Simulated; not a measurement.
# HfN/ZnO/TaN, plane by plane

A film of ZnO between HfN and TaN, with empty space beyond the electrodes. The atoms were relaxed with PBE.

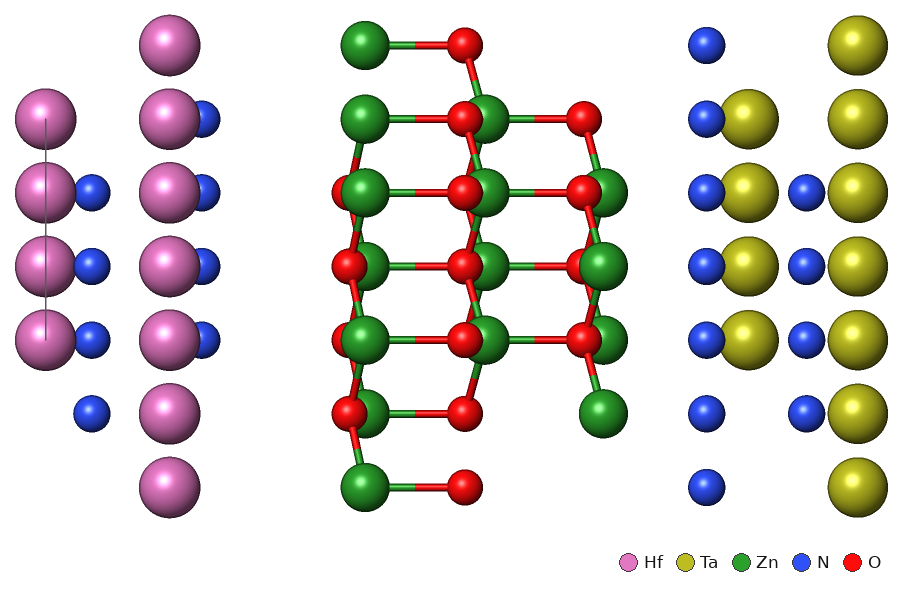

ZnO has the zinc-blende structure here. Left to right the picture shows four planes of HfN, six planes that each hold Zn or O, and four planes of TaN. From its first to its last plane the ZnO film measures 5.64 Å. Next to it the electrodes' nearest planes stand 3.28 Å away on the left and 2.30 Å on the right. To share one net in the plane, the materials are stretched (+) or compressed (−) along the interface: HfN by +2.2 % and TaN by +4.8 %.

```
plane  atoms  distance to the next (Å)
    1   1 Hf                      1.03
    2    1 N                      1.73
    3   1 Hf                      0.71
    4    1 N                      3.28
    5    1 O                      0.35
    6   1 Zn                      2.22
    7    1 O                      0.45
    8   1 Zn                      2.20
    9    1 O                      0.43
   10   1 Zn                      2.30
   11    1 N                      0.93
   12   1 Ta                      1.29
   13    1 N                      1.14
   14   1 Ta
```

Cost of the run (relaxation of atoms, PBE, Hf2Ta2Zn3N4O3, 14 atoms, k-mesh 8×8×1, cutoff 420 eV): 1.8 min of wall time on 4 threads of Arm Neoverse V2, shared host.
